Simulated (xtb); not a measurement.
# CH$_{8}$AlFN$_{2}$: energy and gradient calculation

- system: CH$_{8}$AlFN$_{2}$
- method: GFN1-xTB (xtb 6.7.1)

The geometry comes from this level: GFN2-xTB.

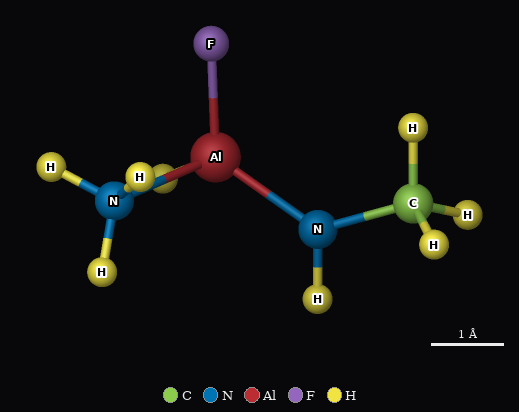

Fig. 1: The input geometry (ball-and-stick view, seen at a tilt). Sticks mark near contacts. Bond lengths as drawn: Al–F 1.67 Å, Al–H 1.53 Å, Al–N 1.80 to 2.09 Å, C–H 1.09 to 1.10 Å, C–N 1.46 Å and H–N 1.01 to 1.02 Å.

### The input (input.xyz)
```
13
start
C     -1.246820    -0.827600     1.569130
N      0.000930    -0.557740     0.869110
Al     0.605710     0.924300     0.045900
N      0.796020     0.291240    -1.940860
F     -0.465890     2.133350    -0.358000
H     -1.104690    -0.909730     2.652280
H     -1.713540    -1.757030     1.218730
H     -1.934250    -0.004820     1.378780
H      0.663430    -1.299030     1.066800
H      2.030230     1.384440     0.349620
H      1.336960    -0.551960    -2.098200
H      1.190650     1.043780    -2.497310
H     -0.158740     0.130800    -2.255990
```

Hardware: 1 thread of Intel Xeon (Sapphire Rapids), 128 GiB of memory available, shared host.

Command:
```bash
xtb input.xyz --json --grad --gfn1 --chrg 0 | tee out.txt
```

### Log
```
* xtb version 6.7.1
   ID    Z sym.   atoms
    1    6 C      1
    2    7 N      2, 4
    3   13 Al     3
    4    9 F      5
    5    1 H      6-13

           -------------------------------------------------
          |                Calculation Setup                |
           -------------------------------------------------

          program call               : xtb input.xyz --json --grad --gfn1 --chrg 0
          coordinate file            : input.xyz
          omp threads                :                     1

########################################################################
[WARNING] Please study the warnings concerning your input carefully
-1- prog_main_parseArguments: The use of '--gfn1' is discouraged, please use '--gfn 1' next time
########################################################################

           -------------------------------------------------
          |                 G F N 1 - x T B                 |
           -------------------------------------------------

      * Hamiltonian:
        H0-scaling (s, p, d)           1.850000    2.250000    2.000000
        zeta-weighting                 0.000000
      * Dispersion:
        s8                             2.400000
        a1                             0.630000
        a2                             5.000000
        s9                             0.000000
      * Repulsion:
        kExp                           1.500000
        rExp                           1.000000
      * Coulomb:
        alpha                          2.000000
        third order                    atomic
        anisotropic                    false
      * Halogen bond correction:
        rad-scale                      1.300000
        damping                        0.440000

          ...................................................
          :                      SETUP                      :
          :.................................................:
          :  # basis functions                  42          :
          :  # atomic orbitals                  41          :
          :  # shells                           27          :
          :  # electrons                        32          :
          :  # halogen bonds                     0          :
          :  max. iterations                   250          :
          :  Hamiltonian                  GFN1-xTB          :
          :  restarted?                      false          :
          :  GBSA solvation                  false          :
          :  PC potential                    false          :
          :  electronic temp.          300.0000000     K    :
          :  accuracy                    1.0000000          :
          :  -> integral cutoff          0.2500000E+02      :
          :  -> integral neglect         0.1000000E-07      :
          :  -> SCF convergence          0.1000000E-05 Eh   :
          :  -> wf. convergence          0.2000000E-04 e    :
          :  Broyden damping             0.4000000          :
          :  net charge                          0          :
          :  unpaired electrons                  0          :
          ...................................................

 iter      E             dE          RMSdq      gap      omega  full diag
   1    -19.4789748 -0.194790E+02  0.630E+00    4.98       0.0  T
   2    -19.5155156 -0.365409E-01  0.379E+00    5.03       1.0  T
   3    -19.5166373 -0.112167E-02  0.653E-01    4.47       1.0  T
   4    -19.5174228 -0.785453E-03  0.852E-02    4.60       1.0  T
   5    -19.5174602 -0.374331E-04  0.116E-02    4.61       2.4  T
   6    -19.5174620 -0.175888E-05  0.515E-03    4.63       5.4  T
   7    -19.5174620 -0.510387E-07  0.213E-03    4.63      13.0  T
   8    -19.5174620 -0.266068E-07  0.114E-04    4.63     243.1  T
   9    -19.5174620 -0.114650E-09  0.216E-05    4.63    1285.6  T

   *** convergence criteria satisfied after 9 iterations ***

         #    Occupation            Energy/Eh            Energy/eV
      -------------------------------------------------------------
         1        2.0000           -0.8015459             -21.8112
       ...           ...                  ...                  ...
        10        2.0000           -0.4816326             -13.1059
        11        2.0000           -0.4770060             -12.9800
        12        2.0000           -0.4678821             -12.7317
        13        2.0000           -0.4599805             -12.5167
        14        2.0000           -0.4461479             -12.1403
        15        2.0000           -0.4205865             -11.4447
        16        2.0000           -0.3467195              -9.4347 (HOMO)
        17                         -0.1764934              -4.8026 (LUMO)
        18                         -0.1454748              -3.9586
        19                         -0.1215793              -3.3083
        20                         -0.1176106              -3.2003
        21                         -0.1116327              -3.0377
       ...                                ...                  ...
        41                          1.1312657              30.7833
      -------------------------------------------------------------
                  HL-Gap            0.1702262 Eh            4.6321 eV
             Fermi-level           -0.2616065 Eh           -7.1187 eV

 SCC (total)                   0 d,  0 h,  0 min,  0.011 sec
 SCC setup                      ...        0 min,  0.000 sec (  0.773%)
 Dispersion                     ...        0 min,  0.000 sec (  0.412%)
 classical contributions        ...        0 min,  0.000 sec (  0.168%)
 integral evaluation            ...        0 min,  0.003 sec ( 24.620%)
 iterations                     ...        0 min,  0.003 sec ( 24.991%)
 molecular gradient             ...        0 min,  0.005 sec ( 47.918%)
 printout                       ...        0 min,  0.000 sec (  1.036%)

         :::::::::::::::::::::::::::::::::::::::::::::::::::::
         ::                     SUMMARY                     ::
         :::::::::::::::::::::::::::::::::::::::::::::::::::::
         :: total energy             -19.368886446044 Eh    ::
         :: gradient norm              0.022586010247 Eh/a0 ::
         :: HOMO-LUMO gap              4.632089382167 eV    ::
         ::.................................................::
         :: SCC energy               -19.517462043630 Eh    ::
         :: -> electrostatic           0.076037001625 Eh    ::
         :: repulsion energy           0.152321794221 Eh    ::
         :: dispersion energy         -0.003746196634 Eh    ::
         :: halogen bond corr.         0.000000000000 Eh    ::
         :: add. restraining           0.000000000000 Eh    ::
         :: total charge              -0.000000000000 e     ::
         :::::::::::::::::::::::::::::::::::::::::::::::::::::

           -------------------------------------------------
          |                Property Printout                |
           -------------------------------------------------

    * Orbital Energies and Occupations

         #    Occupation            Energy/Eh            Energy/eV
      -------------------------------------------------------------
         1        2.0000           -0.8015459             -21.8112
       ...           ...                  ...                  ...
         4        2.0000           -0.5971437             -16.2491
         5        2.0000           -0.5896610             -16.0455
         6        2.0000           -0.5871144             -15.9762
         7        2.0000           -0.5259376             -14.3115
         8        2.0000           -0.5169979             -14.0682
         9        2.0000           -0.5056190             -13.7586
        10        2.0000           -0.4816326             -13.1059
        11        2.0000           -0.4770060             -12.9800
        12        2.0000           -0.4678821             -12.7317
        13        2.0000           -0.4599805             -12.5167
        14        2.0000           -0.4461479             -12.1403
        15        2.0000           -0.4205865             -11.4447
        16        2.0000           -0.3467195              -9.4347 (HOMO)
        17                         -0.1764934              -4.8026 (LUMO)
        18                         -0.1454748              -3.9586
        19                         -0.1215793              -3.3083
        20                         -0.1176106              -3.2003
        21                         -0.1116327              -3.0377
        22                         -0.0823985              -2.2422
        23                         -0.0540588              -1.4710
        24                         -0.0484439              -1.3182
        25                         -0.0297864              -0.8105
        26                          0.0124645               0.3392
        27                          0.0361861               0.9847
       ...                                ...                  ...
        41                          1.1312657              30.7833
      -------------------------------------------------------------
                  HL-Gap            0.1702262 Eh            4.6321 eV
             Fermi-level           -0.2616065 Eh           -7.1187 eV

  Mulliken/CM5 charges         n(s)   n(p)   n(d)
     1C     0.08327 -0.00463   0.969  2.948  0.000
     2N    -0.53481 -0.86372   1.441  4.094  0.000
     3Al    0.50594  0.44934   1.007  1.115  0.371
     4N    -0.42300 -0.99385   1.450  3.973  0.000
     5F    -0.39713 -0.38274   1.773  5.624  0.000
     6H     0.00365  0.06285   0.996  0.000  0.000
     7H    -0.00214  0.05691   1.002  0.000  0.000
     8H     0.02983  0.09335   0.970  0.000  0.000
     9H     0.18765  0.38347   0.812  0.000  0.000
    10H    -0.12212 -0.03253   1.122  0.000  0.000
    11H     0.21532  0.40245   0.785  0.000  0.000
    12H     0.22380  0.41120   0.776  0.000  0.000
    13H     0.22975  0.41790   0.770  0.000  0.000

Wiberg/Mayer (AO) data.
largest (>0.10) Wiberg bond orders for each atom

 ---------------------------------------------------------------------------
     #   Z sym  total        # sym  WBO       # sym  WBO       # sym  WBO
 ---------------------------------------------------------------------------
     1   6 C    3.986 --     7 H    0.984     6 H    0.981     2 N    0.974
                             8 H    0.973
     2   7 N    3.024 --     3 Al   0.994     1 C    0.974     9 H    0.915
     3  13 Al   3.396 --     2 N    0.994     5 F    0.986    10 H    0.879
                             4 N    0.388
     4   7 N    3.237 --    11 H    0.938    12 H    0.934    13 H    0.929
                             3 Al   0.388
     5   9 F    1.068 --     3 Al   0.986
     6   1 H    1.013 --     1 C    0.981
     7   1 H    1.015 --     1 C    0.984
     8   1 H    1.004 --     1 C    0.973
     9   1 H    0.968 --     2 N    0.915
    10   1 H    0.992 --     3 Al   0.879
    11   1 H    0.958 --     4 N    0.938
    12   1 H    0.954 --     4 N    0.934
    13   1 H    0.955 --     4 N    0.929
 ---------------------------------------------------------------------------

Topologies differ in total number of bonds
Writing topology from bond orders to xtbtopo.mol

 dipole moment from electron density (au)
     X       Y       Z
   0.6933  -1.4757  -1.7604  total (Debye):    6.099

           -------------------------------------------------
          | TOTAL ENERGY              -19.368886446044 Eh   |
          | GRADIENT NORM               0.022586010247 Eh/α |
          | HOMO-LUMO GAP               4.632089382167 eV   |
           -------------------------------------------------

------------------------------------------------------------------------
------------------------------------------------------------------------
 total:
 *  cpu-time:     0 d,  0 h,  0 min,  0.018 sec
 * ratio c/w:     1.000 speedup
 SCF:
 *  cpu-time:     0 d,  0 h,  0 min,  0.011 sec
 * ratio c/w:     1.000 speedup
```

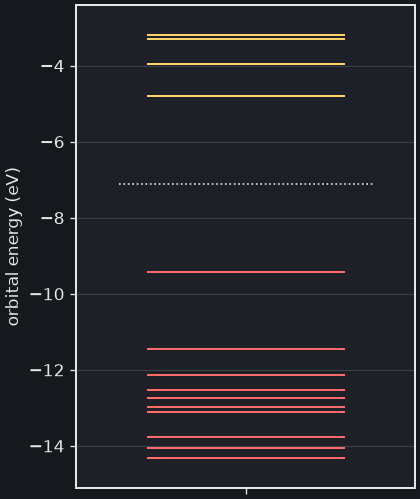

Fig. 2: Orbital energies near the frontier; the dotted line parts filled from empty levels, and levels within 0.02 eV of each other stand side by side. Highest filled −9.43 eV, lowest empty −4.80 eV, 4.63 eV apart.

### Summary

| quantity | value |
| --- | --- |
| outcome | converged |
| electrons treated | 32 |
| total energy | −19.368886 hartree |
| dispersion energy | −0.003746 hartree |
| basis functions | 42 |
| largest force | 0.773 eV/Å |
| HOMO | −9.43 eV |
| LUMO | −4.80 eV |
| dipole moment | 6.10 D |
| peak memory | 0.068 GiB |
